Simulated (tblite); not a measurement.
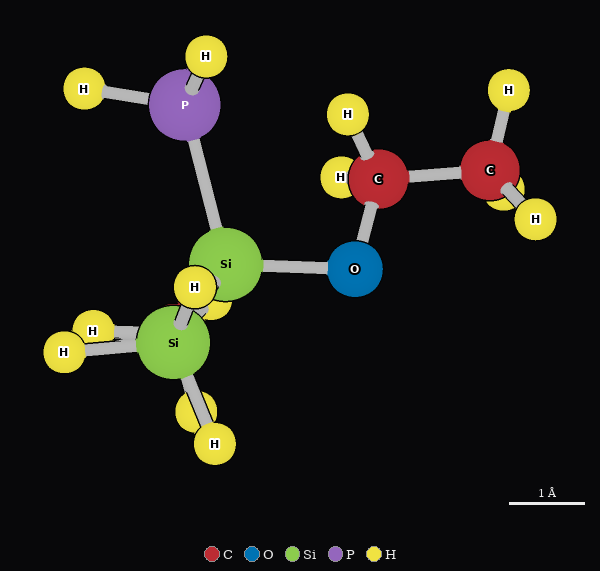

The structure as given in the input (ball-and-stick view, seen at a tilt).

**Run report: C3H13OPSi2, geometry relaxation (part 1 of 4)**

C3H13OPSi2, computed with GFN2-xTB geometry optimisation, gas phase (tblite 0.8.0).

It belongs to a series of runs on one base structure; here: constitutional isomer.

**Log**
```
step      E/eV     max force
  0    -627.47935    2.631
  1    -627.81531    1.602
  2    -628.12948    2.054
  3    -628.28019    1.423
  4    -628.53601    1.055
  5    -628.59209    0.867
  6    -628.65871    0.424
  7    -628.67722    0.436
  8    -628.72390    0.607
  9    -628.76322    0.782
 10    -628.81114    0.644
 11    -628.84165    0.444
 12    -628.86903    0.422
 13    -628.89501    0.438
 14    -628.91788    0.409
 15    -628.93862    0.301
 16    -628.95683    0.366
 17    -628.97409    0.350
 18    -628.99025    0.327
 19    -629.00350    0.277
 20    -629.01627    0.282
 21    -629.02989    0.308
 22    -629.04101    0.274
 23    -629.04901    0.256
 24    -629.05577    0.236
 25    -629.06295    0.215
 26    -629.07039    0.195
 27    -629.07555    0.195
 28    -629.08021    0.147
 29    -629.08471    0.184
 30    -629.08940    0.192
 31    -629.09409    0.176
 32    -629.09889    0.164
 33    -629.10386    0.188
 34    -629.10834    0.159
 35    -629.11201    0.119
 36    -629.11468    0.124
 37    -629.11736    0.138
 38    -629.12130    0.156
 39    -629.12601    0.157
 40    -629.13018    0.134
 41    -629.13324    0.112
 42    -629.13598    0.158
 43    -629.13882    0.156
 44    -629.14194    0.126
 45    -629.14500    0.105
 46    -629.14752    0.134
 47    -629.14940    0.126
 48    -629.15078    0.144
 49    -629.15226    0.104
 50    -629.15403    0.103
 51    -629.15586    0.125
 52    -629.15719    0.092
 53    -629.15882    0.091
 54    -629.16032    0.086
 55    -629.16191    0.126
 56    -629.16325    0.115
 57    -629.16423    0.073
 58    -629.16496    0.058
 59    -629.16568    0.060
 60    -629.16643    0.071
 61    -629.16705    0.047
 62    -629.16741    0.043
 63    -629.16761    0.034
 64    -629.16780    0.037
 65    -629.16803    0.035
 66    -629.16823    0.028
 67    -629.16838    0.024
 68    -629.16852    0.024
 69    -629.16869    0.038
 70    -629.16888    0.033
 71    -629.16904    0.027
 72    -629.16915    0.031
 73    -629.16926    0.031
 74    -629.16941    0.033
 75    -629.16962    0.035
 76    -629.16983    0.039
 77    -629.16999    0.034
 78    -629.17013    0.027
 79    -629.17031    0.034
 80    -629.17054    0.039
 81    -629.17077    0.033
 82    -629.17096    0.029
 83    -629.17114    0.037
 84    -629.17133    0.040
 85    -629.17154    0.033
 86    -629.17174    0.035
 87    -629.17193    0.038
 88    -629.17217    0.037
 89    -629.17248    0.038
 90    -629.17280    0.044
 91    -629.17303    0.032
 92    -629.17316    0.029
 93    -629.17329    0.034
 94    -629.17347    0.049
 95    -629.17369    0.050
 96    -629.17387    0.032
 97    -629.17399    0.026
 98    -629.17409    0.030
 99    -629.17424    0.038
100    -629.17446    0.038
101    -629.17470    0.037
102    -629.17489    0.031
103    -629.17505    0.027
104    -629.17521    0.028
105    -629.17542    0.030
106    -629.17571    0.046
107    -629.17597    0.031
108    -629.17624    0.042
109    -629.17642    0.041
110    -629.17664    0.027
111    -629.17678    0.024
112    -629.17688    0.019
113    -629.17694    0.019
114    -629.17699    0.020
115    -629.17707    0.022
116    -629.17717    0.023
117    -629.17725    0.017
118    -629.17731    0.014
119    -629.17736    0.016
120    -629.17741    0.018
121    -629.17747    0.017
122    -629.17753    0.020
123    -629.17759    0.018
124    -629.17765    0.015
125    -629.17771    0.015
126    -629.17774    0.012
127    -629.17777    0.010
```

**Trajectory as extended XYZ (Å, eV, eV/Å), 41 of the 128 frames kept, from step=0 to step=127**
```
20
Properties=species:S:1:pos:R:3:forces:R:3 step=0 energy=-627.47935
C     2.9333    0.7019    0.6081    0.9260  -0.1310  -0.2950
C     1.6203    0.4771   -0.1295    0.6930  -0.3380   0.3860
O     0.6311   -0.0456    0.7234   -1.5460   0.3650  -2.0970
Si   -0.7699   -0.2290   -0.3067    1.1210  -0.1250   1.2450
C    -0.6837   -2.0235   -0.8874    0.6530  -0.0770  -0.3400
Si   -2.6902    0.0526    0.7732   -1.1190   0.3170   1.0260
P    -0.4991    1.1888   -1.9748    1.1380   0.6200  -1.5630
H     2.8023    0.7808    1.7089    0.0790   0.0820  -0.9360
H     3.6263   -0.1516    0.3639   -0.6110   0.7820   0.5930
H     3.3932    1.6062    0.1594   -0.1210  -0.4350   0.6920
H     1.2444    1.3953   -0.6428    0.5380  -0.3030   0.6750
H     1.8382   -0.2562   -0.9311   -0.2400   0.3010   0.0210
H    -1.4582   -2.2640   -1.6188    0.4440  -0.0080   0.0040
H    -0.8544   -2.6573   -0.0126    0.2820   0.0100  -0.3220
H     0.3507   -2.1668   -1.2914   -1.0600  -0.4190   0.1830
H    -2.9779    1.4632    1.0966   -0.0680  -0.2110   0.0280
H    -2.7418   -0.7673    1.9924   -0.1350   0.1520  -0.0960
H    -3.7737   -0.4078   -0.1071    0.0420   0.0420   0.0890
H    -0.8286    2.5491   -1.5814   -0.6010  -1.3840  -0.5320
H    -1.1674    0.7648   -3.1744   -0.4150   0.7610   1.2380
20
Properties=species:S:1:pos:R:3:forces:R:3 step=3 energy=-628.28019
C     2.9590    0.6969    0.6008   -0.3000  -0.0110   0.0480
C     1.6584    0.4641   -0.1224   -0.1220   0.0420  -0.2970
O     0.5712   -0.0148    0.6217    0.6090   0.2100   0.6020
Si   -0.7571   -0.2286   -0.2645   -0.9890   0.3050  -0.9770
C    -0.6700   -2.0184   -0.8935   -0.2730   0.1430   0.1390
Si   -2.7399    0.0676    0.8185    0.1430  -0.0340  -0.1550
P    -0.3991    1.2118   -2.0568    1.0100  -0.3750   0.0130
H     2.8085    0.7888    1.6596   -0.0650   0.1260   0.4120
H     3.6112   -0.1254    0.3996    0.5130  -0.4530   0.1250
H     3.3965    1.5936    0.1997    0.2800   0.3120   0.0560
H     1.2910    1.3784   -0.5948    0.4350   0.3480   0.1060
H     1.8274   -0.2398   -0.9357    0.1440  -0.0880  -0.2950
H    -1.4281   -2.2635   -1.6224    0.0010  -0.0120  -0.1950
H    -0.8328   -2.6600   -0.0351    0.1000  -0.1790   0.0140
H     0.3086   -2.2049   -1.2936    0.2960  -0.3280  -0.2660
H    -2.9882    1.4614    1.1043   -0.2140   0.2970   0.2000
H    -2.7551   -0.7630    1.9991   -0.1840  -0.0950   0.3400
H    -3.7732   -0.4051   -0.1002   -0.0980   0.0090   0.0600
H    -0.8804    2.4507   -1.6232   -0.5570  -0.5860  -0.3000
H    -1.2132    0.8209   -3.0933   -0.7290   0.3690   0.3700
20
Properties=species:S:1:pos:R:3:forces:R:3 step=6 energy=-628.65871
C     2.9721    0.6865    0.6108    0.0230  -0.0480   0.1110
C     1.6682    0.4611   -0.1413    0.1790   0.1720   0.0840
O     0.5638    0.0177    0.6094   -0.0670   0.1080  -0.4040
Si   -0.7930   -0.1848   -0.3403    0.3660  -0.1370   0.0110
C    -0.6722   -2.0176   -0.8992    0.0390  -0.0320  -0.1370
Si   -2.7559    0.0782    0.8376    0.1700   0.0560  -0.0540
P    -0.2806    1.1866   -2.1252   -0.2990  -0.0920  -0.1060
H     2.7989    0.8057    1.6761   -0.0630  -0.0490   0.0080
H     3.6519   -0.1470    0.4422   -0.0010   0.0870   0.1770
H     3.4273    1.6057    0.2333    0.0500  -0.2560   0.1040
H     1.3687    1.4281   -0.5675    0.1810   0.0630  -0.0600
H     1.8396   -0.2394   -0.9756    0.0180   0.2030   0.1020
H    -1.4166   -2.2666   -1.6471   -0.0540  -0.0470  -0.0080
H    -0.8137   -2.6788   -0.0453   -0.0550   0.1020  -0.0640
H     0.3035   -2.2543   -1.3184    0.0080   0.0330  -0.0430
H    -3.0226    1.4886    1.1352   -0.1240  -0.0950   0.1200
H    -2.7870   -0.7643    2.0376   -0.0870   0.1620  -0.0540
H    -3.7902   -0.4021   -0.0869   -0.0600   0.0500   0.1380
H    -0.9596    2.3151   -1.6787    0.0600  -0.1200   0.0750
H    -1.3079    0.8923   -2.9889   -0.2860  -0.1590   0.0010
20
Properties=species:S:1:pos:R:3:forces:R:3 step=10 energy=-628.81114
C     2.9878    0.6648    0.6640   -0.0240   0.1050  -0.0220
C     1.7140    0.5155   -0.1510    0.0420  -0.0050  -0.1520
O     0.5722    0.0707    0.5334    0.2120   0.1590   0.2000
Si   -0.7415   -0.1997   -0.4086   -0.6110  -0.0870   0.1850
C    -0.6638   -2.0335   -0.9459   -0.0460   0.0330   0.0400
Si   -2.7028    0.0988    0.8185   -0.1950   0.0150   0.0420
P    -0.3341    1.1270   -2.2051   -0.0800  -0.0210  -0.1750
H     2.7667    0.7992    1.7168   -0.0240  -0.0300   0.0300
H     3.6839   -0.1561    0.5259   -0.1950  -0.2270   0.1490
H     3.4780    1.5505    0.2815    0.2380   0.2010   0.1690
H     1.4712    1.4995   -0.5854    0.0260  -0.0490   0.0400
H     1.8725   -0.1776   -0.9812    0.2830   0.0660  -0.1820
H    -1.4330   -2.2847   -1.6699    0.1080  -0.0180  -0.0460
H    -0.8232   -2.6585   -0.0695    0.0480  -0.0180  -0.0760
H     0.3140   -2.2725   -1.3548   -0.0510  -0.1320  -0.1080
H    -3.0818    1.4743    1.1940    0.1240  -0.1300  -0.0560
H    -2.8309   -0.7093    2.0427    0.1410   0.0980  -0.1180
H    -3.8153   -0.3807   -0.0300    0.1740   0.0840   0.0560
H    -0.9794    2.2179   -1.6717    0.0780   0.2370   0.1720
H    -1.4599    0.8652   -2.9358   -0.2470  -0.2810  -0.1500
20
Properties=species:S:1:pos:R:3:forces:R:3 step=13 energy=-628.89501
C     2.9970    0.6651    0.6937    0.0840   0.0240  -0.0120
C     1.7486    0.5500   -0.1700   -0.0340  -0.0540  -0.0180
O     0.5897    0.1169    0.4984   -0.2440  -0.0800  -0.0940
Si   -0.7569   -0.2169   -0.4142    0.3120   0.3070   0.0150
C    -0.6615   -2.0400   -0.9717    0.0140   0.0060   0.0450
Si   -2.6906    0.1133    0.8114   -0.0970   0.0020   0.1160
P    -0.4031    1.0891   -2.2618   -0.2610  -0.0250   0.1200
H     2.7427    0.7897    1.7421   -0.0580   0.0690  -0.0470
H     3.6681   -0.1864    0.5943   -0.2390  -0.1150   0.0520
H     3.5378    1.5356    0.3344    0.1370   0.0730   0.2220
H     1.5293    1.5353   -0.5976   -0.0390   0.1050  -0.0310
H     1.9300   -0.1293   -1.0040    0.1810  -0.0390  -0.1760
H    -1.4323   -2.2987   -1.6890    0.0420   0.0160  -0.0860
H    -0.8256   -2.6496   -0.0913    0.0680  -0.2180   0.0340
H     0.3122   -2.2931   -1.3880   -0.1000  -0.0410  -0.0240
H    -3.0984    1.4502    1.2206    0.1120   0.2690  -0.0410
H    -2.8344   -0.6646    2.0301    0.1710  -0.1840   0.2080
H    -3.8112   -0.3581    0.0069   -0.0980  -0.0540  -0.2360
H    -0.9684    2.2010   -1.6416    0.0660  -0.0540  -0.1570
H    -1.5781    0.8011   -2.9348   -0.0150  -0.0070   0.1080
20
Properties=species:S:1:pos:R:3:forces:R:3 step=16 energy=-628.95683
C     3.0078    0.6692    0.7125   -0.1500  -0.0530   0.0440
C     1.7732    0.5696   -0.1922    0.1180   0.1520  -0.0070
O     0.5901    0.1469    0.4636    0.3210  -0.0160  -0.1760
Si   -0.7563   -0.1976   -0.4209    0.0210  -0.2560  -0.0780
C    -0.6619   -2.0415   -0.9800   -0.0190  -0.0270   0.0240
Si   -2.7018    0.1233    0.8250    0.0290  -0.0280   0.0240
P    -0.4686    1.0571   -2.2962   -0.0300  -0.0880   0.0270
H     2.7167    0.7952    1.7519   -0.1180   0.0850  -0.0280
H     3.6239   -0.2271    0.6528   -0.0820   0.0590  -0.0370
H     3.6015    1.5356    0.4077   -0.0690  -0.2630   0.0810
H     1.5702    1.5695   -0.6037   -0.0310  -0.0480  -0.0410
H     1.9954   -0.0963   -1.0430   -0.1060   0.1270   0.1950
H    -1.4213   -2.3037   -1.7132   -0.0400   0.0990   0.0800
H    -0.8143   -2.6737   -0.1076    0.0050  -0.0400  -0.0650
H     0.2964   -2.3186   -1.4169    0.0260   0.1200   0.0540
H    -3.0924    1.4718    1.2328    0.1060   0.1530  -0.0580
H    -2.8110   -0.6592    2.0511    0.1290  -0.1110   0.0890
H    -3.8176   -0.3479    0.0013   -0.0130  -0.0100  -0.1020
H    -0.9617    2.1777   -1.6471   -0.0760   0.0640  -0.1790
H    -1.6735    0.7605   -2.9099   -0.0220   0.0800   0.1530
20
Properties=species:S:1:pos:R:3:forces:R:3 step=19 energy=-629.00350
C     3.0019    0.6627    0.7452   -0.0440   0.0020   0.0740
C     1.8159    0.6144   -0.2142   -0.0600   0.0130  -0.0120
O     0.6241    0.1736    0.3980   -0.0460  -0.1220   0.1170
Si   -0.7396   -0.2136   -0.4389   -0.1530  -0.0540   0.1660
C    -0.6614   -2.0518   -0.9921    0.0250  -0.0650  -0.0110
Si   -2.7011    0.1318    0.8391    0.0520  -0.0150  -0.0230
P    -0.5407    1.0089   -2.3353    0.0920   0.0180  -0.0190
H     2.6675    0.8118    1.7651   -0.1790   0.0300   0.0780
H     3.5750   -0.2590    0.7127   -0.0320  -0.0500  -0.0030
H     3.6580    1.4917    0.4905   -0.0030  -0.0650  -0.0900
H     1.6175    1.6113   -0.6201    0.0290   0.1430  -0.0340
H     2.0479   -0.0421   -1.0575    0.0450   0.0010  -0.0790
H    -1.4223   -2.2962   -1.7273   -0.1050   0.0630   0.0600
H    -0.8056   -2.7006   -0.1333   -0.0380  -0.0420   0.0020
H     0.2893   -2.3258   -1.4404    0.1290   0.0880   0.0090
H    -3.0765    1.5065    1.2410    0.1670  -0.1810  -0.1260
H    -2.7758   -0.6608    2.0797    0.0780   0.0640  -0.1660
H    -3.8247   -0.3354   -0.0078    0.1970   0.0780   0.1290
H    -0.9687    2.1518   -1.6796   -0.0640   0.0500  -0.1540
H    -1.7860    0.7314   -2.8569   -0.0890   0.0450   0.0810
20
Properties=species:S:1:pos:R:3:forces:R:3 step=22 energy=-629.04101
C     2.9835    0.6579    0.7775   -0.0160   0.0010  -0.0480
C     1.8368    0.6500   -0.2312   -0.1380  -0.1200   0.0250
O     0.6490    0.1691    0.3633   -0.1950  -0.0090   0.0520
Si   -0.7423   -0.2358   -0.4250    0.1620   0.2060  -0.0400
C    -0.6581   -2.0672   -0.9974    0.0040   0.0770   0.0320
Si   -2.6888    0.1326    0.8475    0.2620  -0.0220  -0.0760
P    -0.5903    0.9745   -2.3544   -0.0840  -0.0320   0.0560
H     2.5995    0.8321    1.7803   -0.0290  -0.0320  -0.0660
H     3.5194   -0.2887    0.7529   -0.1250  -0.0190   0.1350
H     3.6949    1.4429    0.5408   -0.0160   0.0670  -0.0630
H     1.6465    1.6555   -0.6365   -0.0040  -0.0530   0.1480
H     2.0915    0.0015   -1.0746    0.0440   0.0400  -0.1090
H    -1.4385   -2.2763   -1.7243    0.0390  -0.0340   0.0060
H    -0.8037   -2.7340   -0.1529    0.0130  -0.0490  -0.0100
H     0.3013   -2.3101   -1.4518   -0.0600   0.0080  -0.0030
H    -3.0265    1.5146    1.2198    0.0970  -0.0610  -0.0330
H    -2.7257   -0.6621    2.0800   -0.0050   0.0320  -0.0610
H    -3.8001   -0.3169   -0.0057    0.0320   0.0010   0.0740
H    -0.9812    2.1532   -1.7365   -0.0010  -0.0140  -0.0710
H    -1.8724    0.7178   -2.8039    0.0220   0.0120   0.0510
20
Properties=species:S:1:pos:R:3:forces:R:3 step=25 energy=-629.06295
C     2.9691    0.6571    0.7812   -0.0340  -0.0180  -0.0270
C     1.8257    0.6465   -0.2335    0.1120   0.0190   0.0410
O     0.6436    0.1607    0.3676    0.1730   0.1050  -0.0080
Si   -0.7363   -0.2277   -0.4210    0.0150  -0.1060  -0.1860
C    -0.6576   -2.0638   -0.9912   -0.0280   0.0350   0.0120
Si   -2.6538    0.1278    0.8411    0.0480   0.0040  -0.0230
P    -0.6057    0.9641   -2.3495   -0.0500   0.0140  -0.1090
H     2.5678    0.8384    1.7769    0.0300   0.0310  -0.0750
H     3.4816   -0.3020    0.7775   -0.0540  -0.0090   0.1090
H     3.6979    1.4318    0.5430   -0.1330  -0.0620  -0.0190
H     1.6461    1.6614   -0.6230   -0.1000  -0.0990   0.1300
H     2.1055    0.0191   -1.0913   -0.1340   0.0430   0.0520
H    -1.4412   -2.2688   -1.7174    0.0680  -0.0150  -0.0070
H    -0.8014   -2.7524   -0.1605    0.0410   0.0780  -0.0230
H     0.3014   -2.2975   -1.4521   -0.0720  -0.0090  -0.0100
H    -2.9851    1.5077    1.1994    0.0690   0.0610   0.0250
H    -2.7018   -0.6625    2.0685    0.0040  -0.0210   0.0430
H    -3.7789   -0.3100    0.0038    0.0110  -0.0270   0.0310
H    -0.9874    2.1625   -1.7720    0.0220   0.0160   0.0190
H    -1.8946    0.7181   -2.7797    0.0120  -0.0410   0.0240
```

Time and hardware: the GFN2-xTB geometry optimisation behind this (20 atoms in its input) took 1 s (wall time) on one thread of Intel Xeon 6975P-C, with a peak memory of 0.18 GiB. The host was shared with other jobs, which can slow a run.
